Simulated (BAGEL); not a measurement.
# BGeH5 (SMILES [BH2][GeH3]): HF/STO-3G (density fitting with qzvpp-jkfit)

Aim: the vertical singlet–triplet gap of BGeH5 at HF/STO-3G (density fitting with qzvpp-jkfit), from 2 runs. 

The calculation is run with BAGEL 1.2.2.

**1. Starting point**

The species is BGeH5 (7 atoms), meant as a singlet with charge 0. SMILES: `[BH2][GeH3]`. The coordinates come from a PBE0-D4/def2-TZVP relaxation.

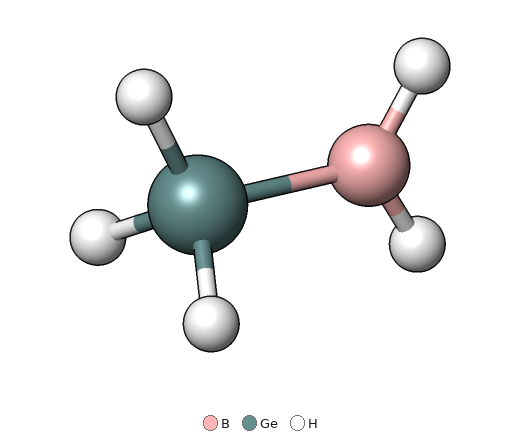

The structure, seen from a chosen angle (boron pink, germanium teal, hydrogen white).

**2. The energy at HF/STO-3G (density fitting with qzvpp-jkfit)**

The input, calc.json:

```json
{ "bagel": [

{
  "title": "molecule",
  "basis": "sto-3g",
  "df_basis": "qzvpp-jkfit",
  "angstrom": true,
  "geometry": [
    { "atom": "B", "xyz": [       0.007500,      -1.219800,       0.268100 ] },
    { "atom": "Ge", "xyz": [       0.048900,       0.786100,      -0.183400 ] },
    { "atom": "H", "xyz": [      -1.044400,      -1.784600,       0.312800 ] },
    { "atom": "H", "xyz": [       0.997700,      -1.849300,       0.488600 ] },
    { "atom": "H", "xyz": [      -0.601100,       1.019700,      -1.562200 ] },
    { "atom": "H", "xyz": [      -0.799800,       1.566200,       0.840700 ] },
    { "atom": "H", "xyz": [       1.452500,       1.413700,      -0.210300 ] }
  ]
},

{ "title": "hf" },

{ "title": "print", "file": "orbitals.molden", "orbitals": true }

]}
```

Run with:

```
$ BAGEL_NUM_THREADS=1 BAGEL calc.json > calc.out
```

Log:

```text
* using 1 threads per process

  ===============================================================
  ===============================================================

  *** Geometry ***

  { "atom" : "B", "xyz" : [      0.014173,     -2.305088,      0.506636 ] },
  { "atom" : "Ge", "xyz" : [      0.092408,      1.485514,     -0.346576 ] },
  { "atom" : "H", "xyz" : [     -1.973630,     -3.372405,      0.591106 ] },
  { "atom" : "H", "xyz" : [      1.885380,     -3.494671,      0.923320 ] },
  { "atom" : "H", "xyz" : [     -1.135914,      1.926954,     -2.952130 ] },
  { "atom" : "H", "xyz" : [     -1.511403,      2.959689,      1.588693 ] },
  { "atom" : "H", "xyz" : [      2.744827,      2.671506,     -0.397409 ] },

  Number of auxiliary basis functions:      431

  Since a DF basis is specified, we compute 2- and 3-index integrals:
    o Being stored without compression. Storage requirement is 0.003 GB

  Number of basis functions:       28
  Number of electrons      :       42

    * METHOD: MOLECULE                             0.21

  *** RHF ***

  === Nuclear Repulsion ===
    94.8513675799

      * DIIS with orbital gradients will be used.

  === RHF iteration (sto-3g) ===
      0      -2078.97994325          0.00814478           0.02
      1      -2079.00712723          0.00195496           0.02
      2      -2079.00891387          0.00036960           0.02
      3      -2079.00897845          0.00003234           0.02
      4      -2079.00897897          0.00000372           0.02
      5      -2079.00897898          0.00000066           0.02
      6      -2079.00897898          0.00000010           0.02
      7      -2079.00897898          0.00000002           0.02
      8      -2079.00897898          0.00000000           0.02
    * SCF iteration converged.

    * Permanent dipole moment:
           (   -0.020471,     0.094673,    -0.023607) a.u.

    * METHOD: HF                                   0.32

    * METHOD: PRINT                                0.01

  ===============================================================
```

Wall time 0.7 s (1 thread of Arm Neoverse N1, shared host); peak memory 0.081 GiB.

**3. The triplet, same level**

Edit calc.json of step 2 so:

```diff
@@ -18,5 +18,12 @@
 
-{ "title": "hf" },
+{
+  "title": "uhf",
+  "nopen": 2
+},
 
-{ "title": "print", "file": "orbitals.molden", "orbitals": true }
+{
+  "title": "print",
+  "file": "orbitals.molden",
+  "orbitals": true
+}
```

Run with:

```
$ BAGEL_NUM_THREADS=1 BAGEL calc.json > calc.out
```

Log:

```text
* using 1 threads per process

  ===============================================================
  ===============================================================

  *** Geometry ***

  { "atom" : "B", "xyz" : [      0.014173,     -2.305088,      0.506636 ] },
  { "atom" : "Ge", "xyz" : [      0.092408,      1.485514,     -0.346576 ] },
  { "atom" : "H", "xyz" : [     -1.973630,     -3.372405,      0.591106 ] },
  { "atom" : "H", "xyz" : [      1.885380,     -3.494671,      0.923320 ] },
  { "atom" : "H", "xyz" : [     -1.135914,      1.926954,     -2.952130 ] },
  { "atom" : "H", "xyz" : [     -1.511403,      2.959689,      1.588693 ] },
  { "atom" : "H", "xyz" : [      2.744827,      2.671506,     -0.397409 ] },

  Number of auxiliary basis functions:      431

  Since a DF basis is specified, we compute 2- and 3-index integrals:
    o Being stored without compression. Storage requirement is 0.003 GB

  Number of basis functions:       28
  Number of electrons      :       42

    * METHOD: MOLECULE                             0.21

  *** Open-shell HF ***

  === Nuclear Repulsion ===
    94.8513675799

      * DIIS with orbital gradients will be used.

  === UHF iteration (sto-3g) ===
      0      -2078.79908786          0.01589126           0.05
      1      -2078.82969472          0.00516177           0.05
      2      -2078.83336436          0.00211464           0.04
      3      -2078.83430483          0.00052053           0.05
      4      -2078.83445329          0.00015575           0.04
      5      -2078.83446978          0.00004273           0.04
      6      -2078.83447047          0.00001440           0.04
      7      -2078.83447054          0.00000605           0.04
      8      -2078.83447055          0.00000337           0.04
      9      -2078.83447056          0.00000203           0.04
     10      -2078.83447056          0.00000069           0.04
     11      -2078.83447056          0.00000020           0.04
     12      -2078.83447056          0.00000004           0.04
     13      -2078.83447056          0.00000001           0.05
     14      -2078.83447056          0.00000001           0.04
    * SCF iteration converged.

    * S^2 (UHF) is 2.0092

    * Permanent dipole moment:
           (   -0.089574,    -1.182012,     0.259985) a.u.

    * METHOD: UHF                                  0.80

    * METHOD: PRINT                                0.01

  ===============================================================
```

Run time: 1.2 s. Hardware: 1 thread of Arm Neoverse N1, shared host; peak memory 0.081 GiB.

**4. Outcome**

Level: HF/STO-3G (density fitting with qzvpp-jkfit).

```
                                        quantity           value
                           singlet: total energy  -2079.00898 Eh
                          singlet: dipole moment          0.25 D
                            singlet: HOMO energy        -9.51 eV
                            singlet: LUMO energy         6.13 eV
                          singlet: HOMO–LUMO gap        15.64 eV
                           triplet: total energy  -2078.83447 Eh
                          triplet: dipole moment          3.08 D
                                   triplet: ⟨S²⟩           2.009
vertical energy of the triplet above the singlet        4.749 eV
```

**Reading.** At this shape the triplet lies 4.75 eV (458 kJ/mol) above the singlet. In a minimal basis such a difference can be off by several eV, whatever the method.
